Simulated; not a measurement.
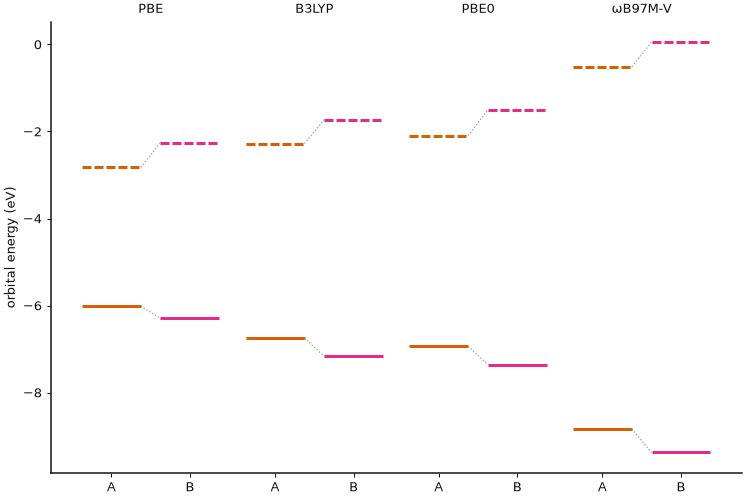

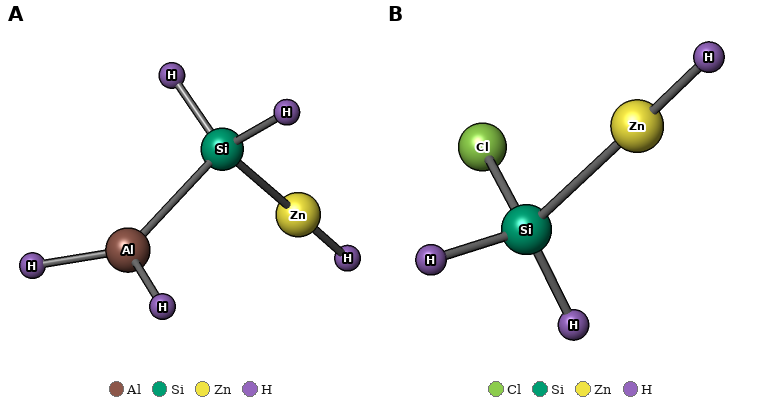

One change: A, ZnAlSiH₅ (SMILES [AlH2][SiH2][ZnH]), becomes B, ZnSiH₃Cl (SMILES Cl[SiH2][ZnH]). AlH₂ on Si is replaced by Cl. HOMO (solid) and LUMO (dashed) computed in def2-TZVPP at PBE0-D4/def2-TZVP geometries, both minima by their frequencies, gas phase. Empty levels above zero depend strongly on the basis.

What does the change do to HOMO and LUMO?

Answer. PBE: the HOMO falls by 0.28 eV, the LUMO rises by 0.57 eV, and the separation goes from 3.19 to 4.04 eV. B3LYP: the HOMO falls by 0.42 eV, the LUMO rises by 0.55 eV, and the separation goes from 4.47 to 5.44 eV. PBE0: the HOMO falls by 0.42 eV, the LUMO rises by 0.59 eV, and the separation goes from 4.85 to 5.85 eV. ωB97M-V: the HOMO falls by 0.54 eV, the LUMO rises by 0.56 eV, and the separation goes from 8.33 to 9.43 eV.

Do the functionals agree on the effect?

Answer. They agree on the direction for both levels; the HOMO shift lies between −0.54 and −0.28 eV and the LUMO shift between 0.55 and 0.59 eV, while the separations themselves differ by up to 5.4 eV between functionals.
